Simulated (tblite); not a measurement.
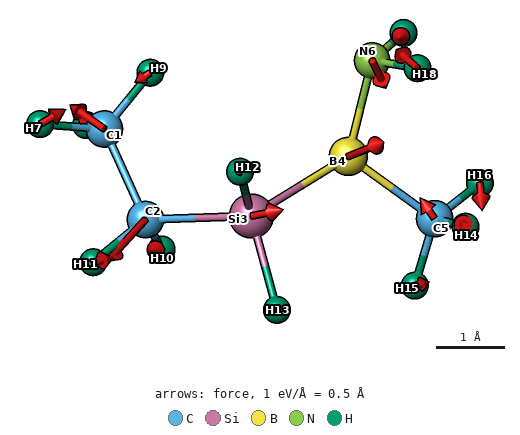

Starting geometry of C$_{3}$H$_{12}$BNSi with the computed forces as red arrows. Style: ball-and-stick. Shown face on.

Method: GFN2-xTB geometry optimisation, gas phase in tblite. 

Question: What follows when this structure is relaxed?

Answer: It isn't relaxed: the largest force vector, on a C atom, is 2.14 eV/Å. The final displacements follow the starting forces only in part (cosine between the two patterns 0.35). The largest move after the best rigid fit is that of an H atom, 1.57 Å. Largest moves by element: H 1.57 Å, B 0.42 Å, C 0.33 Å, Si 0.28 Å, N 0.18 Å. Near-neighbour distances that change, for instance: B–N 1.525 → 1.384 Å, C–Si 1.839 → 1.919 Å, H–N 1.053 → 1.009 Å, C–H 1.125 → 1.090 Å. Among the angles between lasting bonds that change: B–N–H 104.1° → 124.1°, B–N–H 104.8° → 123.7°, Si–B–C 114.4° → 122.2°. Among other motions, groups turn about C–C by about 45°. The energy falls by 1.922 eV in 146 geometry steps.

The GFN2-xTB geometry optimisation behind this (18 atoms in its input) took 1.2 s of wall time on one thread of Intel Xeon Platinum 8488C, with a peak memory of 0.18 GiB. The host was shared with other jobs, which can slow a run.
